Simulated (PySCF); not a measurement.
**NMR shielding calculation of Si$_{2}$AsNH$_{8}$**

The run: NMR shielding calculation of Si$_{2}$AsNH$_{8}$. Method and program: GIAO PBE0/pcSseg-1 NMR shielding, non-relativistic, IEF-PCM water (PySCF 2.14.0).

The geometry comes from this level: PBE0-D3(BJ)/def2-SVP. Figures and captions count atoms from 1; the log counts them from 0 in places.

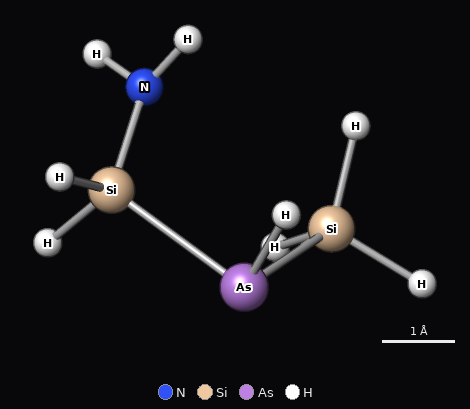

Fig. 1: The structure (ball-and-stick view, seen at a tilt).

Input file
```
{"job": {"xc": "PBE0", "basis": "pcSseg-1", "solvent": "water", "kind": "nmr", "pop": false}, "charge": 0, "multiplicity": 1}
N     -1.449447     0.627101    -0.555916
Si    -1.161352    -0.763390     0.439424
As     1.083909    -0.859953     1.175764
Si     1.882117     0.323445    -0.719679
H     -1.337425     1.560259    -0.175100
H     -2.192477     0.603005    -1.246127
H     -2.013534    -0.882111     1.669537
H     -1.424489    -1.953050    -0.423801
H      0.940557     0.401277     2.023609
H      1.393710     1.731256    -0.804132
H      3.376164     0.354437    -0.649266
H      1.485589    -0.432684    -1.944628
```

The first line tells a small driver script what to run in PySCF; the rest is the geometry in Å.

Command:
```bash
OMP_NUM_THREADS=1 python <driver script> task.json out
```

The program's output
```
coarse grid: 45056 points
cycle   1  E = -2873.5734870759  dE = -8.821e-01  |g| = 7.507e-01  |ddm| = 3.155e+00
cycle   2  E = -2873.5518751353  dE =  2.161e-02  |g| = 6.613e-01  |ddm| = 7.739e-01
cycle   3  E = -2873.6098529530  dE = -5.798e-02  |g| = 1.735e-01  |ddm| = 5.842e-01
cycle   4  E = -2873.6160986968  dE = -6.246e-03  |g| = 3.036e-02  |ddm| = 1.514e-01
cycle   5  E = -2873.6161996565  dE = -1.010e-04  |g| = 5.220e-03  |ddm| = 2.067e-02
cycle   6  E = -2873.6162039013  dE = -4.245e-06  |g| = 1.253e-03  |ddm| = 8.392e-03
final grid: 90896 points
cycle   7  E = -2873.6162247281  dE = -4.984e-08  |g| = 1.589e-03  |ddm| = 3.983e-03
cycle   8  E = -2873.6162246474  dE =  8.065e-08  |g| = 2.013e-03  |ddm| = 3.877e-03
cycle   9  E = -2873.6162251422  dE = -4.948e-07  |g| = 1.033e-04  |ddm| = 1.823e-03
cycle  10  E = -2873.6162251455  dE = -3.330e-09  |g| = 2.294e-05  |ddm| = 1.703e-04
cycle  11  E = -2873.6162251456  dE = -1.137e-10  |g| = 2.582e-06  |ddm| = 2.031e-05
```

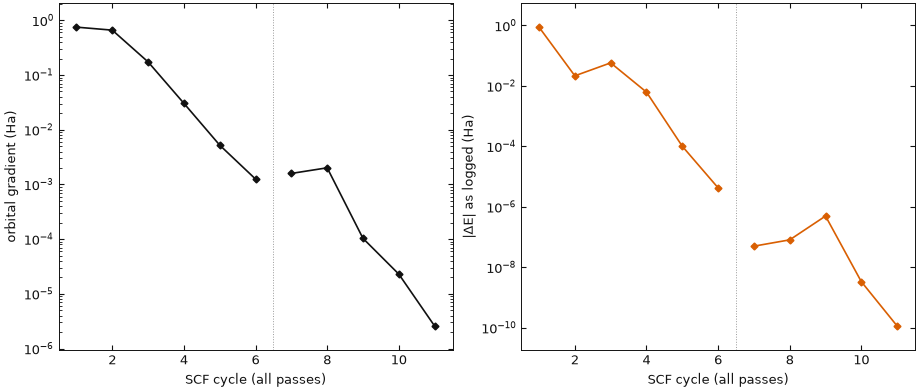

Fig. 2: Convergence of the self-consistent field: orbital gradient and size of the energy change against the SCF cycle. The dotted line marks the change from a coarse to the final integration grid. The first 6 cycles use a coarse grid, the final grid takes over at cycle 7, and the field converges after 11 cycles in all.

```
converged SCF energy = -2873.6162251456

GIAO shielding tensors (ppm)
atom      isotropic    diamagn.    paramagn.     s11        s22        s33       span
  0 N      251.942     318.885     -66.943    218.915    256.896    280.017     61.102
  1 Si     380.159     878.524    -498.366    312.043    385.813    442.621    130.579
  2 As    2003.831    2882.109    -878.278   1898.678   2026.992   2085.823    187.145
  3 Si     429.787     878.939    -449.152    406.658    425.662    457.041     50.382
  4 H       30.777      31.505      -0.728     23.654     27.818     40.858     17.204
  5 H       30.227      29.447       0.780     22.628     24.917     43.136     20.508
  6 H       25.804      27.769      -1.965     20.813     24.447     32.153     11.340
  7 H       26.360      28.532      -2.172     22.441     24.975     31.664      9.223
  8 H       29.533      30.684      -1.151     23.080     23.554     41.965     18.885
  9 H       26.990      29.055      -2.065     22.640     25.750     32.580      9.941
 10 H       27.282      28.045      -0.763     23.166     24.883     33.798     10.632
 11 H       27.292      28.655      -1.363     23.472     25.317     33.087      9.615
```

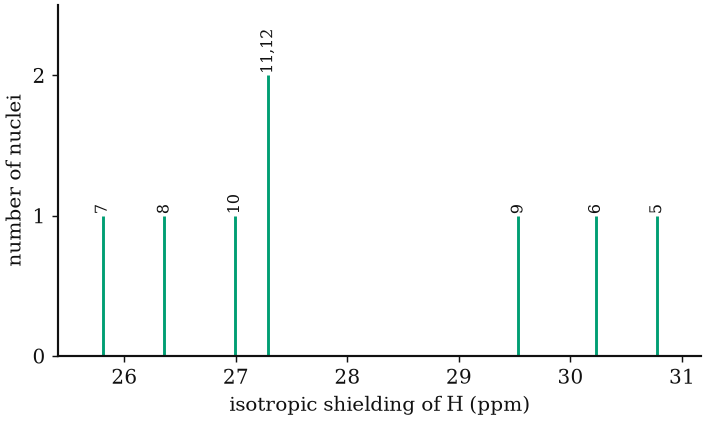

Fig. 3: Isotropic shieldings of the hydrogen nuclei in this fixed geometry, labelled by atom number; shielding grows to the right, so chemical shift grows to the left. The least shielded is H7 (25.8 ppm), the most shielded H5 (30.8 ppm).

Results in brief

- outcome: converged
- total energy: −2873.616225 hartree
- HOMO: −7.00 eV
- LUMO: 0.18 eV
- dipole moment: 2.99 D
- isotropic shielding, N: 251.9 ppm
- isotropic shielding, Si: 380.2 to 429.8 ppm
- isotropic shielding, As: 2003.8 ppm
- isotropic shielding, H: 25.8 to 30.8 ppm
- hardware: 1 CPU thread, shared host
- wall time: 24 s
- peak memory: 0.77 GiB

Notes

Spin–orbit coupling is left out, which matters for the heavy atoms.

Hardware used: one thread of AMD EPYC. The machine was shared with other jobs.
